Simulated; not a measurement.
**Two runs on VSe₂**

System: VSe₂, charge +1.
Method of the first run: RKS PBE-D4/def2-TZVP.

The geometry: PBE-D4/def2-TZVP start. Text and figures count atoms from 1; the logs count them from 0 in places.

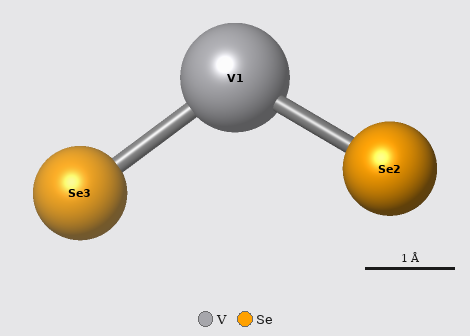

Figure 1. The structure as given in the input (ball-and-stick view, seen at a tilt; atoms are numbered from 1 in the order of the input). Sticks mark near contacts. Bond lengths as drawn: Se–V 2.18 Å.

### Input file, the first run
```yaml
crystal:
  periodic: [false, false, false]
  atoms:
    - {symbol: V, position_ang: [0.288087, 0.489635, 0.596282]}
    - {symbol: Se, position_ang: [1.505988, -0.371373, -0.991407]}
    - {symbol: Se, position_ang: [-1.794065, -0.118272, 0.395124]}
basis:
  gaussian: {orbitals: def2-TZVP}
total_charge: 1
hamiltonian: {xc: pbe, dispersion: d4}
scf: {lower_state_search: "off"}
output: {orbitals: {seedname: orbitals}}
relax: {f_tol: 0.02, max_steps: 100}
```

Launched with:
```bash
dft run in.yaml --threads 2 --pin off --events-out ev --progress --plain --max-ram 4352MiB
```

Hardware: 2 threads of AMD EPYC, 63 GiB of memory available, shared host.

### Output, shortened to warnings, some set-up lines, iterations and results (the first run)
```
[...]
mean field evaluation 1: about -156152.3110 eV, gradient 3.8e2 eV
mean field evaluation 2: about -154608.3133 eV, gradient 3.9e2 eV
mean field evaluation 4: about -155222.9040 eV, gradient 7.8e2 eV
mean field evaluation 8: about -156351.5264 eV, gradient 6.7e-1 eV
mean field evaluation 16: about -156354.7453 eV, gradient 1.6e-1 eV
relax step   1: F+E_penalty+E_count = -156354.85132044 eV  Δ(F+E_penalty+E_count) = +0.000e0 eV  max|allowed force component| = 7.007e-1 eV/Å  Δτ_max = 0.0000 Å  (77 SCF …
relax step   2: F+E_penalty+E_count = -156354.87960162 eV  Δ(F+E_penalty+E_count) = -2.828e-2 eV  max|allowed force component| = 1.466e-1 eV/Å  Δτ_max = 0.0960 Å  (29 SCF …
mean field evaluation 32: about -156354.8232 eV, gradient 2.5e0 eV
relax step   3: F+E_penalty+E_count = -156354.88663105 eV  Δ(F+E_penalty+E_count) = -7.029e-3 eV  max|allowed force component| = 2.348e-2 eV/Å  Δτ_max = 0.0337 Å  (23 SCF …
relax step   4: F+E_penalty+E_count = -156354.88667393 eV  Δ(F+E_penalty+E_count) = -4.289e-5 eV  max|allowed force component| = 8.342e-4 eV/Å  Δτ_max = 0.0023 Å  (15 SCF …
Total energy: -156354.88671057 eV, -5745.9361054648 hartree
Atom 0 at     0.295728     0.502622     0.612097 Å, force     0.000403     0.000685     0.000834 eV/Å
Atom 1 at     1.443202    -0.373344    -0.974540 Å, force    -0.000310    -0.000334    -0.000371 eV/Å
Atom 2 at    -1.738919    -0.129288     0.362442 Å, force    -0.000093    -0.000351    -0.000463 eV/Å
Dipole moment:     0.313295     0.532488     0.648465 e Å
Checks for a lower state left out: stability, starts, cluster_reference, orbital_swaps, neighbouring_geometries, increment
```

The input of the second run differs as follows (lines with − go, lines with + come):
```diff
-total_charge: 1
+magnetization: {spin_polarized: true, initial_magnetization: 3}
```

How does the second run compare with the first run?

The total energies belong to different systems, so their difference says nothing on which is more stable or more accurate. The HOMO goes from −11.21 to −4.71 eV. The LUMO goes from −10.78 to −5.13 eV. Where the LUMO lies below the HOMO, the two belong to different spins, or the levels aren't filled from the bottom. On the same kind of shared host the second run took about 3.7 times as long.

### Output, shortened to warnings, some set-up lines, iterations and results (the second run)
```
[...]
mean field evaluation 1: about -156280.9147 eV, gradient 1.8e2 eV
mean field evaluation 2: about -155544.7948 eV, gradient 3.8e2 eV
mean field evaluation 4: about -156076.5255 eV, gradient 3.1e2 eV
mean field evaluation 8: about -156318.0753 eV, gradient 9.1e1 eV
mean field evaluation 16: about -156361.7671 eV, gradient 3.5e-3 eV
relax step   1: F+E_penalty+E_count = -156361.87674119 eV  Δ(F+E_penalty+E_count) = +0.000e0 eV  max|allowed force component| = 1.275e0 eV/Å  Δτ_max = 0.0000 Å  (52 SCF …
mean field evaluation 32: about -156362.0028 eV, gradient 1.7e-1 eV
relax step   2: F+E_penalty+E_count = -156362.11424233 eV  Δ(F+E_penalty+E_count) = -2.375e-1 eV  max|allowed force component| = 2.532e-1 eV/Å  Δτ_max = 0.1202 Å  (89 SCF …
relax step   3: F+E_penalty+E_count = -156362.13491622 eV  Δ(F+E_penalty+E_count) = -2.067e-2 eV  max|allowed force component| = 3.139e-1 eV/Å  Δτ_max = 0.1622 Å  (31 SCF …
relax step   4: F+E_penalty+E_count = -156362.14301741 eV  Δ(F+E_penalty+E_count) = -8.101e-3 eV  max|allowed force component| = 1.360e-2 eV/Å  Δτ_max = 0.0341 Å  (25 SCF …
Total energy: -156362.14305447 eV, -5746.2027711845 hartree
Atom 0 at     0.358435     0.609201     0.741889 Å, force     0.000608     0.001034     0.001259 eV/Å
Atom 1 at     1.311528    -0.418939    -0.997286 Å, force     0.012992    -0.001537    -0.006216 eV/Å
Atom 2 at    -1.669953    -0.190272     0.255396 Å, force    -0.013600     0.000503     0.004957 eV/Å
Dipole moment:     0.266645     0.453199     0.551907 e Å
Checks for a lower state left out: stability, starts, cluster_reference, orbital_swaps, neighbouring_geometries, increment
```

### The two runs side by side

| quantity | the first run | the second run |
| --- | --- | --- |
| outcome | converged | converged |
| total energy (hartree) | −5745.936105 | −5746.202771 |
| HOMO (eV) | −11.21 | −4.71 |
| LUMO (eV) | −10.78 | −5.13 |
| largest force (eV/Å) | 0.001 | 0.014 |
| basis functions | 141 | 141 |
| dipole moment (D) | – | 3.66 |
| ⟨S²⟩ | – | 3.800 |
| wall time (shared host) | 10 s | 37 s |
